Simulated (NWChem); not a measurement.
Run report: ZnHCl, single-point calculation

The run: single-point calculation of ZnHCl. Method and program: SVWN5/3-21G, RKS (NWChem 7.3.0).

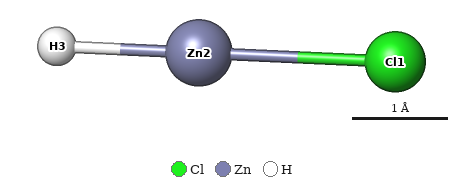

Fig. 1: The structure as given in the input (ball-and-stick view, seen at a tilt; atoms are numbered from 1 in the order of the input). Sticks mark near contacts. Bond lengths as drawn: Cl–Zn 2.10 Å and H–Zn 1.52 Å.

Results in brief

| quantity | value |
| --- | --- |
| outcome | converged |
| total energy | −2224.746065 hartree |
| basis functions | 42 |
| dipole moment | 2.16 D |
| hardware | 1 thread of Intel Xeon @ 2.50GHz (Skylake/Cascade Lake), 192 GiB of memory available, shared host |
| wall time | 3.6 s |
| peak memory | 0.11 GiB |

The input
```
start mymol
memory total 2200 mb

geometry units au noautosym nocenter noautoz
 Cl  7.62699133 -1.27766273  0.76883507
 Zn  8.94033209  2.40752998  1.45703553
 H   9.89137456  5.07227058  1.95439255
end

basis spherical bse
 Cl library 3-21G
 Zn library 3-21G
 H library 3-21G
end

dft
 xc slater vwn_5
 grid fine
 convergence energy 1e-08
 maxiter 100
 mulliken
 noprint "final vectors analysis"
end

task dft energy
```

Run as:
```bash
nwchem mymol.nw > mymol.out
```

Log
```
Northwest Computational Chemistry Package (NWChem) 7.3.0
             --------------------------------------------------------

           Job information
           ---------------

    nwchem branch   = 7.3.0
    use scalapack   = T
    input           = mymol.nw
    prefix          = mymol.
    data base       = ./mymol.db
    status          = startup
    nproc           =        1

           Memory information
           ------------------

    heap     =     72089596 doubles =      550.0 Mbytes
    stack    =     72089601 doubles =      550.0 Mbytes
    global   =    144179200 doubles =     1100.0 Mbytes (distinct from heap & stack)
    total    =    288358397 doubles =     2200.0 Mbytes
    verify   = yes
    hardfail = no

           Directory information
           ---------------------

  0 permanent = .
  0 scratch   = .

                                NWChem Input Module
                                -------------------

                             Geometry "geometry" -> ""
                             -------------------------

 Output coordinates in a.u. (scale by  1.000000000 to convert to a.u.)

  No.       Tag          Charge          X              Y              Z
 ---- ---------------- ---------- -------------- -------------- --------------
    1 Cl                  17.0000     7.62699133    -1.27766273     0.76883507
    2 Zn                  30.0000     8.94033209     2.40752998     1.45703553
    3 H                    1.0000     9.89137456     5.07227058     1.95439255

      Atomic Mass
      -----------

      Cl                34.968850
      Zn                63.929100
      H                  1.007825

 Effective nuclear repulsion energy (a.u.)     141.3157563763

            Nuclear Dipole moment (a.u.)
            ----------------------------
        X                 Y               Z
 ---------------- ---------------- ----------------
   407.7601898700    55.5779035700    58.7356546400

            XYZ format geometry
            -------------------
     3
 geometry
 Cl                    4.03603029    -0.67611005     0.40685003
 Zn                    4.73102034     1.27401009     0.77103005
 H                     5.23429038     2.68413019     1.03422007

 ==============================================================================
                                internuclear distances
 ------------------------------------------------------------------------------
       center one      |      center two      | atomic units |       a.u.
 ------------------------------------------------------------------------------
    2 Zn               |   1 Cl               |     3.97230  |     3.97230
    3 H                |   2 Zn               |     2.87275  |     2.87275
 ------------------------------------------------------------------------------
                         number of included internuclear distances:          2
 ==============================================================================

 ==============================================================================
                                 internuclear angles
 ------------------------------------------------------------------------------
        center 1       |       center 2       |       center 3       |  degrees
 ------------------------------------------------------------------------------
    1 Cl               |   2 Zn               |   3 H                |   179.97
 ------------------------------------------------------------------------------
                            number of included internuclear angles:          1
 ==============================================================================

                      Basis "ao basis" -> "" (spherical)
                      -----
  [basis functions not shown]

 Summary of "ao basis" -> "" (spherical)
 ------------------------------------------------------------------------------
       Tag                 Description            Shells   Functions and Types
 ---------------- ------------------------------  ------  ---------------------
 Cl                          3-21G                   7       13   4s3p
 Zn                          3-21G                  11       27   5s4p2d
 H                           3-21G                   2        2   2s

                                 NWChem DFT Module
                                 -----------------

 Summary of "ao basis" -> "ao basis" (spherical)
 ------------------------------------------------------------------------------
       Tag                 Description            Shells   Functions and Types
 ---------------- ------------------------------  ------  ---------------------
 Cl                          3-21G                   7       13   4s3p
 Zn                          3-21G                  11       27   5s4p2d
 H                           3-21G                   2        2   2s

  Caching 1-el integrals
  itol2e modified to match energy
  convergence criterion.
  tol_rho modified to match energy
  convergence criterion.

            General Information
            -------------------
          SCF calculation type: DFT
          Wavefunction type:  closed shell.
          No. of atoms     :     3
          No. of electrons :    48
           Alpha electrons :    24
            Beta electrons :    24
          Charge           :     0
          Spin multiplicity:     1
          Use of symmetry is: off; symmetry adaption is: off
          Maximum number of iterations: 100
          AO basis - number of functions:    42
                     number of shells:    20
          Convergence on energy requested:  1.00D-08
          Convergence on density requested:  1.00D-05
          Convergence on gradient requested:  5.00D-04

              XC Information
              --------------
                        Slater Exchange Functional  1.000 local
                      VWN V Correlation Functional  1.000 local

             Grid Information
             ----------------
          Grid used for XC integration:  fine
          Radial quadrature: Mura-Knowles
          Angular quadrature: Lebedev.
          Tag              B.-S. Rad. Rad. Pts. Rad. Cut. Ang. Pts.
          ---              ---------- --------- --------- ---------
          Cl                  1.00      123          10.0       770
          Zn                  1.35      140           8.0       974
          H                   0.35       60          10.0       590
          Grid pruning is: on
          Number of quadrature shells:   323
          Spatial weights used:  Erf1

          Convergence Information
          -----------------------
          Convergence aids based upon iterative change in
          total energy or number of iterations.
          Levelshifting, if invoked, occurs when the
          HOMO/LUMO gap drops below (HL_TOL):  1.00D-02
          DIIS, if invoked, will attempt to extrapolate
          using up to (NFOCK): 10 stored Fock matrices.

                    Damping( 0%)  Levelshifting(0.5)       DIIS
                  --------------- ------------------- ---------------
          dE  on:    start            ASAP                start
          dE off:    2 iters        100 iters           100 iters

      Screening Tolerance Information
      -------------------------------
          Density screening/tol_rho:  1.00D-11
          AO Gaussian exp screening on grid/accAOfunc:  18
          CD Gaussian exp screening on grid/accCDfunc:  20
          XC Gaussian exp screening on grid/accXCfunc:  20
          Schwarz screening/accCoul:  1.00D-09

      Superposition of Atomic Density Guess
      -------------------------------------

 Sum of atomic energies:       -2226.72892789

      Non-variational initial energy
      ------------------------------

 Total energy =   -2226.946862
 1-e energy   =   -3392.103496
 2-e energy   =    1023.840878
 HOMO         =      -0.387826
 LUMO         =       0.016714

   Time after variat. SCF:      0.3

     ---------------------------------------------
      Total Density - Mulliken Population Analysis
     ---------------------------------------------

    Atom       Charge   Shell Charges
 -----------   ------   -------------------------------------------------------
    1 Cl  17    17.69   2.00  1.96  5.91  1.15  3.21  0.86  2.60
    2 Zn  30    29.22   2.00  2.00  6.00  2.00  5.97  0.70  0.33  0.28  0.02  5.04  4.89
    3 H    1     1.09   0.37  0.72
   Time prior to 1st pass:      0.3

 Grid_pts file          = ./mymol.gridpts.0
 Record size in doubles =  12289        No. of grid_pts per rec  =   3070
 Max. records in memory =    114        Max. recs in file   = *********

           Memory utilization after 1st SCF pass:
           Heap Space remaining (MW):       37.13            37131172
          Stack Space remaining (MW):       72.09            72089236

   convergence    iter        energy       DeltaE   RMS-Dens  Diis-err    time
 ---------------- ----- ----------------- --------- --------- ---------  ------
 d= 0,ls=0.0,diis     1  -2224.6811148045 -2.37D+03  3.99D-02  4.29D-01     0.8
 d= 0,ls=0.0,diis     2  -2224.6534701175  2.76D-02  2.16D-02  5.45D-01     1.0
 d= 0,ls=0.0,diis     3  -2224.7342432539 -8.08D-02  6.15D-03  6.86D-02     1.2
 d= 0,ls=0.0,diis     4  -2224.7455924371 -1.13D-02  1.33D-03  1.01D-02     1.5
 d= 0,ls=0.0,diis     5  -2224.7460284818 -4.36D-04  5.63D-04  4.57D-04     1.8
  Resetting Diis
 d= 0,ls=0.0,diis     6  -2224.7460603523 -3.19D-05  1.58D-04  2.61D-05     2.0
 d= 0,ls=0.0,diis     7  -2224.7460646293 -4.28D-06  7.46D-05  1.56D-06     2.2
 d= 0,ls=0.0,diis     8  -2224.7460642484  3.81D-07  4.08D-05  4.96D-06     2.4
 d= 0,ls=0.0,diis     9  -2224.7460649225 -6.74D-07  5.29D-06  2.30D-08     2.6
 d= 0,ls=0.0,diis    10  -2224.7460649295 -6.99D-09  7.61D-07  3.81D-10     2.8

         Total DFT energy =    -2224.746064929479
      One electron energy =    -3388.105256560846
           Coulomb energy =     1117.346638864839
    Exchange-Corr. energy =      -95.303203609763
 Nuclear repulsion energy =      141.315756376291

 Numeric. integr. density =       48.000000883791

     Total iterative time =      2.5s

     ---------------------------------------------
      Total Density - Mulliken Population Analysis
     ---------------------------------------------

    Atom       Charge   Shell Charges
 -----------   ------   -------------------------------------------------------
    1 Cl  17    17.30   2.00  1.95  5.89  1.18  3.07  0.85  2.37
    2 Zn  30    29.71   2.00  2.00  6.00  2.00  5.96  1.12  0.75  0.09  0.02  5.04  4.72
    3 H    1     1.00   0.39  0.61

     -------------------------------------------
      Total Density - Lowdin Population Analysis
     -------------------------------------------

    Atom       Charge   Shell Charges
 -----------   ------   -------------------------------------------------------
    1 Cl  17    17.17   2.00  1.95  5.83  1.03  2.94  0.82  2.60
    2 Zn  30    29.81   2.00  2.00  6.00  1.99  5.93  0.82  0.75  0.33  0.23  5.02  4.76
    3 H    1     1.02   0.40  0.62

 center of mass
 --------------
 x =   8.49023267 y =   1.14452633 z =   1.22116999

 moments of inertia (a.u.)
 ------------------
         333.941666408235        -115.006174922509         -21.476723046724
        -115.006174922509          52.241436605308         -60.260158487032
         -21.476723046724         -60.260158487032         363.676646024971

     Multipole analysis of the density
     ---------------------------------

     L   x y z        total         alpha         beta         nuclear
     -   - - -        -----         -----         ----         -------
     0   0 0 0     -0.000000    -24.000000    -24.000000     48.000000

     1   1 0 0      0.281101   -203.739545   -203.739545    407.760190
     1   0 1 0      0.789632    -27.394136    -27.394136     55.577904
     1   0 0 1      0.147525    -29.294065    -29.294065     58.735655

     2   2 0 0    -16.070746  -1750.351559  -1750.351559   3484.632372
     2   1 1 0      5.574986   -262.329992   -262.329992    530.234971
     2   1 0 1      1.324903   -254.242222   -254.242222    509.809347
     2   0 2 0    -22.587640   -124.976381   -124.976381    227.365122
     2   0 1 1      0.373508    -49.038049    -49.038049     98.449607
     2   0 0 2    -20.108074    -48.832563    -48.832563     77.557052

 Task  times  cpu:        2.8s     wall:        2.8s
 Total times  cpu:        2.9s     wall:        2.9s
```

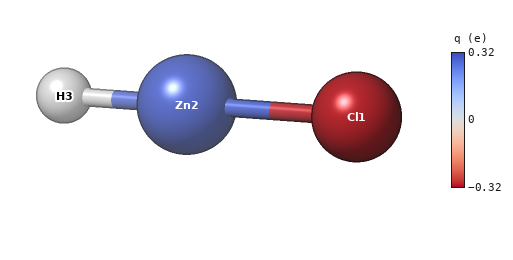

Fig. 2: Mulliken charges, as the colour of each atom (ball-and-stick view, seen at an oblique angle; atoms are numbered from 1 in the order of the input). By element: Cl −0.30, Zn +0.29 and H 0.00 e.
